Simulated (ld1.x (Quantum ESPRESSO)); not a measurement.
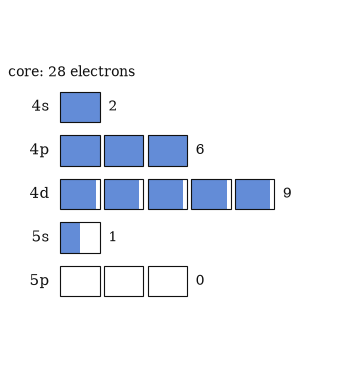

Figure 1. The valence shells of the reference configuration: a box for each of the 2l + 1 orbitals, shaded by the share of the shell that is filled, with the electron count at the right.

# Run report: Pd, pseudopotential generation (part 1 of 2)

System: palladium (Pd, Z = 46), core [Ar] 3d10, reference valence 4s2 4p6 4d9 5s1 5p0, valence charge 18.
Method: TM semilocal potential, PBEsol, scalar-relativistic, made with ld1.x (Quantum ESPRESSO) 7.5.

### Input
```
 &input
   title='Pd', zed=46., rel=1, dft='PBESOL', iswitch=3,
   config='[Kr] 4d9 4f-2 5s1 5p0',
   nld=4, rlderiv=1.95, eminld=-9.0, emaxld=5.0, deld=0.04
 /
 &inputp
   pseudotype=1, tm=.true., lloc=0,
   nlcc=.true., new_core_ps=.true., rcore=0.70,
   file_pseudopw='Pd.pp', file_wfcaegen='ae.wfc', file_wfcncgen='nc.wfc'
 /
4
4P  2  1   6.00   0.00  1.75  1.75  0.0
4D  3  2   9.00   0.00  1.80  1.80  0.0
4F  4  3  -2.00   0.15  1.65  1.65  0.0
4S  1  0   2.00   0.00  1.35  1.35  0.0
 &test
   configts(1)='4s2 4p6 4d9 5s1 5p0'
 /
```

### Input of the test run
```
 &input
   title='Pd', zed=46., rel=1, dft='PBESOL', iswitch=2,
   config='[Kr] 4d9 4f-2 5s1 5p0'
 /
 &test
   file_pseudo='Pd.pp', nconf=8,
   configts(1)='4s2 4p6 4d9 5s1 5p0',
   configts(2)='4s2 4p6 4d10 5s0 5p0',
   configts(3)='4s2 4p6 4d9 5s0 5p0',
   configts(4)='4s2 4p6 4d8 5s0 5p0',
   configts(5)='4s2 4p6 4d8 5s1 5p0',
   configts(6)='4s2 4p6 4d9 5s0 5p1',
   configts(7)='4s2 4p6 4d6 5s0 5p0',
   configts(8)='4s2 4p6 4d9.5 5s0 5p0'
 /
```

Launched with:
```bash
ld1.x < Pd.in > Pd.out
```

### Log
```
     Program LD1 v.7.5
     --------------------------- All-electron run ----------------------------

     Pd
     scalar relativistic calculation

     atomic number is 46.00
     dft =PBESOL   lsd =0 sic =0 latt =0  beta=0.20 tr2=1.0E-14
     Exchange-correlation= PBESOL
                           (   1   4  10   8   0   0   0)
     mesh =1235 r(mesh) =  99.12271 a.u. xmin = -7.00 dx = 0.01250
     1 Ry =  13.60569312 eV, c = 137.03599908

     n l     nl                  e(Ry)          e(Ha)          e(eV)
     1 0     1S 1( 2.00)     -1775.4319      -887.7160    -24155.9823
     2 0     2S 1( 2.00)      -259.4546      -129.7273     -3530.0592
     2 1     2P 1( 6.00)      -232.6834      -116.3417     -3165.8186
     3 0     3S 1( 2.00)       -46.9677       -23.4838      -639.0275
     3 1     3P 1( 6.00)       -38.1699       -19.0849      -519.3278
     4 0     4S 1( 2.00)        -6.5152        -3.2576       -88.6433
     4 1     4P 1( 6.00)        -3.9998        -1.9999       -54.4207
     3 2     3D 1(10.00)       -24.1862       -12.0931      -329.0701
     4 2     4D 1( 9.00)        -0.4923        -0.2462        -6.6982
     5 0     5S 1( 1.00)        -0.3216        -0.1608        -4.3752
     5 1     5P 1( 0.00)        -0.0537        -0.0268        -0.7304

     final scf error:  9.5E-15 reached in  30 iterations

     Etot =  -10086.756224 Ry,   -5043.378112 Ha, -137237.309789 eV

     Ekin =   10461.815235 Ry,    5230.907617 Ha,  142340.247594 eV
     Encl =  -24369.116628 Ry,  -12184.558314 Ha, -331558.722525 eV
     Eh   =    4103.036713 Ry,    2051.518356 Ha,   55824.658387 eV
     Exc  =    -282.491543 Ry,    -141.245772 Ha,   -3843.493246 eV

     normalization and overlap integrals

     s(1S/1S) =  1.000000  <r> =   0.0319  <r2> =    0.0014  r(max) =   0.0207
     s(2S/2S) =  1.000000  <r> =   0.1384  <r2> =    0.0226  r(max) =   0.1175
     s(2P/2P) =  1.000000  <r> =   0.1207  <r2> =    0.0178  r(max) =   0.0938
     s(3S/3S) =  1.000000  <r> =   0.3796  <r2> =    0.1648  r(max) =   0.3401
     s(3P/3P) =  1.000000  <r> =   0.3789  <r2> =    0.1668  r(max) =   0.3358
     s(4S/4S) =  1.000000  <r> =   0.9446  <r2> =    1.0119  r(max) =   0.8469
     s(4P/4P) =  1.000000  <r> =   1.0396  <r2> =    1.2409  r(max) =   0.9129
     s(3D/3D) =  1.000000  <r> =   0.3578  <r2> =    0.1527  r(max) =   0.2819
     s(4D/4D) =  1.000000  <r> =   1.4997  <r2> =    2.8094  r(max) =   1.0875
     s(5S/5S) =  1.000000  <r> =   3.2008  <r2> =   11.9280  r(max) =   2.5763
     s(5P/5P) =  1.000000  <r> =   5.3083  <r2> =   34.5671  r(max) =   3.7957

     ------------------------ End of All-electron run ------------------------

     --------------------- Generating NC pseudopotential ---------------------

      Generating local pot.: lloc=0, matching radius rcloc =   1.3500

      Computing core charge for nlcc:

       r > 0.70 : true rho core
      Core charge pseudized with two Bessel functions
      Integrated core pseudo-charge :  13.09

      Wfc   4P  rcut= 1.771  Using Troullier-Martins method

      Wfc   4D  rcut= 1.815  Using Troullier-Martins method

      Wfc   4F  rcut= 1.643  Using Troullier-Martins method

     ------------------- End of pseudopotential generation -------------------

     --------------------------- All-electron run ----------------------------

     Pd
     scalar relativistic calculation

     atomic number is 46.00
     dft =PBESOL   lsd =0 sic =0 latt =0  beta=0.20 tr2=1.0E-14
     Exchange-correlation= PBESOL
                           (   1   4  10   8   0   0   0)
     mesh =1235 r(mesh) =  99.12271 a.u. xmin = -7.00 dx = 0.01250
     1 Ry =  13.60569312 eV, c = 137.03599908

     n l     nl                  e(Ry)          e(Ha)          e(eV)
     1 0     1S 1( 2.00)     -1775.4319      -887.7160    -24155.9823
     2 0     2S 1( 2.00)      -259.4546      -129.7273     -3530.0592
     2 1     2P 1( 6.00)      -232.6834      -116.3417     -3165.8186
     3 0     3S 1( 2.00)       -46.9677       -23.4838      -639.0275
     3 1     3P 1( 6.00)       -38.1699       -19.0849      -519.3278
     4 0     4S 1( 2.00)        -6.5152        -3.2576       -88.6433
     4 1     4P 1( 6.00)        -3.9998        -1.9999       -54.4207
     3 2     3D 1(10.00)       -24.1862       -12.0931      -329.0701
     4 2     4D 1( 9.00)        -0.4923        -0.2462        -6.6982
     5 0     5S 1( 1.00)        -0.3216        -0.1608        -4.3752
     5 1     5P 1( 0.00)        -0.0537        -0.0268        -0.7304

     final scf error:  9.5E-15 reached in  30 iterations

     Etot =  -10086.756224 Ry,   -5043.378112 Ha, -137237.309789 eV

     Ekin =   10461.815235 Ry,    5230.907617 Ha,  142340.247594 eV
     Encl =  -24369.116628 Ry,  -12184.558314 Ha, -331558.722525 eV
     Eh   =    4103.036713 Ry,    2051.518356 Ha,   55824.658387 eV
     Exc  =    -282.491543 Ry,    -141.245772 Ha,   -3843.493246 eV

     normalization and overlap integrals

     s(1S/1S) =  1.000000  <r> =   0.0319  <r2> =    0.0014  r(max) =   0.0207
     s(2S/2S) =  1.000000  <r> =   0.1384  <r2> =    0.0226  r(max) =   0.1175
     s(2P/2P) =  1.000000  <r> =   0.1207  <r2> =    0.0178  r(max) =   0.0938
     s(3S/3S) =  1.000000  <r> =   0.3796  <r2> =    0.1648  r(max) =   0.3401
     s(3P/3P) =  1.000000  <r> =   0.3789  <r2> =    0.1668  r(max) =   0.3358
     s(4S/4S) =  1.000000  <r> =   0.9446  <r2> =    1.0119  r(max) =   0.8469
     s(4P/4P) =  1.000000  <r> =   1.0396  <r2> =    1.2409  r(max) =   0.9129
     s(3D/3D) =  1.000000  <r> =   0.3578  <r2> =    0.1527  r(max) =   0.2819
     s(4D/4D) =  1.000000  <r> =   1.4997  <r2> =    2.8094  r(max) =   1.0875
     s(5S/5S) =  1.000000  <r> =   3.2008  <r2> =   11.9280  r(max) =   2.5763
     s(5P/5P) =  1.000000  <r> =   5.3083  <r2> =   34.5671  r(max) =   3.7957

     ------------------------ End of All-electron run ------------------------

     Computing logarithmic derivative in   1.94474
     Computing logarithmic derivative in   1.94474
     Computing the partial wave expansion
       no projector for channel:   0
     R is outside the sphere for l=    1 j= 0.00
     R is outside the sphere for l=    2 j= 0.00
     R is outside the sphere for l=    3 j= 0.00

     ---------------------- Testing the pseudopotential ----------------------

     Pd
     scalar relativistic calculation

     atomic number is 46.00   valence charge is 18.00
     dft =PBESOL   lsd =0 sic =0 latt =0  beta=0.20 tr2=1.0E-14
     mesh =1235 r(mesh) =  99.12271 xmin = -7.00 dx = 0.01250

     n l     nl             e AE (Ry)        e PS (Ry)    De AE-PS (Ry)
     1 0     4S   1( 2.00)       -6.51517       -6.51517        0.00001
     2 1     4P   1( 6.00)       -3.99984       -3.99984       -0.00000
     3 2     4D   1( 9.00)       -0.49231       -0.49231        0.00000
     2 0     5S   1( 1.00)       -0.32157       -0.36745        0.04588  !
     3 1     5P   1( 0.00)       -0.05368       -0.05985        0.00617  !

     eps = 9.3E-15  iter = 18

     Etot =  -10086.756224 Ry,   -5043.378112 Ha, -137237.309789 eV
     Etotps =  -303.393548 Ry,    -151.696774 Ha,   -4127.879505 eV

     Ekin =      90.786989 Ry,      45.393495 Ha,    1235.219914 eV
     Encl =    -532.099133 Ry,    -266.049567 Ha,   -7239.577519 eV
     Ehrt =     222.191756 Ry,     111.095878 Ha,    3023.072841 eV
     Ecxc =     -74.992337 Ry,     -37.496169 Ha,   -1020.322728 eV
     (Ecc =     -46.008000 Ry,     -23.004000 Ha,    -625.970723 eV)
     Epseu=      -9.280822 Ry,      -4.640411 Ha,    -126.272013 eV

     ---------------------- End of pseudopotential test ----------------------
```

### Output of the test run (extracts)
```
     ---------------------- Testing the pseudopotential ----------------------

     Pd
     scalar relativistic calculation

     atomic number is 46.00   valence charge is 18.00
     dft =PBESOL   lsd =0 sic =0 latt =0  beta=0.20 tr2=1.0E-14
     mesh =1235 r(mesh) =  99.12271 xmin = -7.00 dx = 0.01250

     n l     nl             e AE (Ry)        e PS (Ry)    De AE-PS (Ry)
     1 0     4S   1( 2.00)       -6.51517       -6.51517        0.00001
     2 1     4P   1( 6.00)       -3.99984       -3.99984       -0.00000
     3 2     4D   1( 9.00)       -0.49231       -0.49231        0.00000
     2 0     5S   1( 1.00)       -0.32157       -0.36745        0.04588  !
     3 1     5P   1( 0.00)       -0.05368       -0.05985        0.00617  !

     eps = 6.8E-15  iter = 21

     Etot =  -10086.756224 Ry,   -5043.378112 Ha, -137237.309789 eV
     Etotps =  -303.393550 Ry,    -151.696775 Ha,   -4127.879544 eV

     Ekin =      90.786986 Ry,      45.393493 Ha,    1235.219869 eV
     Encl =    -532.099133 Ry,    -266.049567 Ha,   -7239.577520 eV
     Ehrt =     222.191756 Ry,     111.095878 Ha,    3023.072844 eV
     Ecxc =     -74.992337 Ry,     -37.496169 Ha,   -1020.322727 eV
     (Ecc =     -46.008000 Ry,     -23.004000 Ha,    -625.970723 eV)
     Epseu=      -9.280822 Ry,      -4.640411 Ha,    -126.272009 eV

     ---------------------- End of pseudopotential test ----------------------

     ---------------------- Testing the pseudopotential ----------------------

     Pd
     scalar relativistic calculation

     atomic number is 46.00   valence charge is 18.00
     dft =PBESOL   lsd =0 sic =0 latt =0  beta=0.20 tr2=1.0E-14
     mesh =1235 r(mesh) =  99.12271 xmin = -7.00 dx = 0.01250

     n l     nl             e AE (Ry)        e PS (Ry)    De AE-PS (Ry)
     1 0     4S   1( 2.00)       -6.26556       -6.29694        0.03138  !
     2 1     4P   1( 6.00)       -3.75875       -3.78760        0.02885  !
     3 2     4D   1(10.00)       -0.29767       -0.32138        0.02371  !
     2 0     5S   1( 0.00)       -0.24226       -0.29708        0.05481  !
     3 1     5P   1( 0.00)       -0.01718       -0.02234        0.00516  !

     eps = 4.4E-15  iter = 18

     Etot =  -10086.867267 Ry,   -5043.433634 Ha, -137238.820611 eV
     Etotps =  -303.466505 Ry,    -151.733253 Ha,   -4128.872146 eV
     dEtot_ae =      -0.111043 Ry
     dEtot_ps =      -0.072955 Ry,   Delta E=      -0.038088 Ry

     Ekin =      92.245325 Ry,      46.122663 Ha,    1255.061584 eV
     Encl =    -536.744062 Ry,    -268.372031 Ha,   -7302.774988 eV
     Ehrt =     225.688514 Ry,     112.844257 Ha,    3070.648665 eV
     Ecxc =     -75.275567 Ry,     -37.637784 Ha,   -1024.176265 eV
     (Ecc =     -46.008000 Ry,     -23.004000 Ha,    -625.970723 eV)
     Epseu=      -9.380716 Ry,      -4.690358 Ha,    -127.631142 eV

     ---------------------- End of pseudopotential test ----------------------

     ---------------------- Testing the pseudopotential ----------------------

     Pd
     scalar relativistic calculation

     atomic number is 46.00   valence charge is 18.00
     dft =PBESOL   lsd =0 sic =0 latt =0  beta=0.20 tr2=1.0E-14
     mesh =1235 r(mesh) =  99.12271 xmin = -7.00 dx = 0.01250

     n l     nl             e AE (Ry)        e PS (Ry)    De AE-PS (Ry)
     1 0     4S   1( 2.00)       -7.09972       -7.14574        0.04602  !
     2 1     4P   1( 6.00)       -4.58699       -4.63037        0.04337  !
     3 2     4D   1( 9.00)       -1.07438       -1.11246        0.03808  !
     2 0     5S   1( 0.00)       -0.80812       -0.90250        0.09438  !
     3 1     5P   1( 0.00)       -0.45059       -0.49820        0.04761  !

     eps = 7.1E-15  iter = 22

     Etot =  -10086.196958 Ry,   -5043.098479 Ha, -137229.700583 eV
     Etotps =  -302.764631 Ry,    -151.382316 Ha,   -4119.322658 eV
     dEtot_ae =       0.559266 Ry
     dEtot_ps =       0.628919 Ry,   Delta E=      -0.069653 Ry

     Ekin =      91.177640 Ry,      45.588820 Ha,    1240.534988 eV
     Encl =    -521.217107 Ry,    -260.608554 Ha,   -7091.520012 eV
     Ehrt =     211.225638 Ry,     105.612819 Ha,    2873.871207 eV
     Ecxc =     -74.528641 Ry,     -37.264321 Ha,   -1014.013824 eV
     (Ecc =     -46.008000 Ry,     -23.004000 Ha,    -625.970723 eV)
     Epseu=      -9.422160 Ry,      -4.711080 Ha,    -128.195016 eV

     ---------------------- End of pseudopotential test ----------------------

     ---------------------- Testing the pseudopotential ----------------------

     Pd
     scalar relativistic calculation

     atomic number is 46.00   valence charge is 18.00
     dft =PBESOL   lsd =0 sic =0 latt =0  beta=0.20 tr2=1.0E-14
     mesh =1235 r(mesh) =  99.12271 xmin = -7.00 dx = 0.01250

     n l     nl             e AE (Ry)        e PS (Ry)    De AE-PS (Ry)
     1 0     4S   1( 2.00)       -8.11313       -8.16631        0.05318  !
     2 1     4P   1( 6.00)       -5.58812       -5.63932        0.05119  !
     3 2     4D   1( 8.00)       -2.00795       -2.05435        0.04640  !
     2 0     5S   1( 0.00)       -1.48215       -1.61737        0.13522  !
     3 1     5P   1( 0.00)       -1.02340       -1.10012        0.07672  !

     eps = 8.4E-15  iter = 13

     Etot =  -10084.666889 Ry,   -5042.333444 Ha, -137208.882938 eV
     Etotps =  -301.191827 Ry,    -150.595914 Ha,   -4097.923575 eV
     dEtot_ae =       2.089335 Ry
     dEtot_ps =       2.201723 Ry,   Delta E=      -0.112388 Ry

     Ekin =      89.249797 Ry,      44.624899 Ha,    1214.305353 eV
     Encl =    -502.288896 Ry,    -251.144448 Ha,   -6833.988572 eV
     Ehrt =     194.853337 Ry,      97.426669 Ha,    2651.114707 eV
     Ecxc =     -73.569053 Ry,     -36.784526 Ha,   -1000.957952 eV
     (Ecc =     -46.008000 Ry,     -23.004000 Ha,    -625.970723 eV)
     Epseu=      -9.437014 Ry,      -4.718507 Ha,    -128.397112 eV

     ---------------------- End of pseudopotential test ----------------------
```

(Continued in part 2.) Outcome of the run: generated; the pseudo-atom misses its reference levels by up to 0.62 eV (5s, which has no pseudo-wave of its own).

Time and hardware: the calculation behind this took 1.6 s of wall time on one thread (processor not recorded).
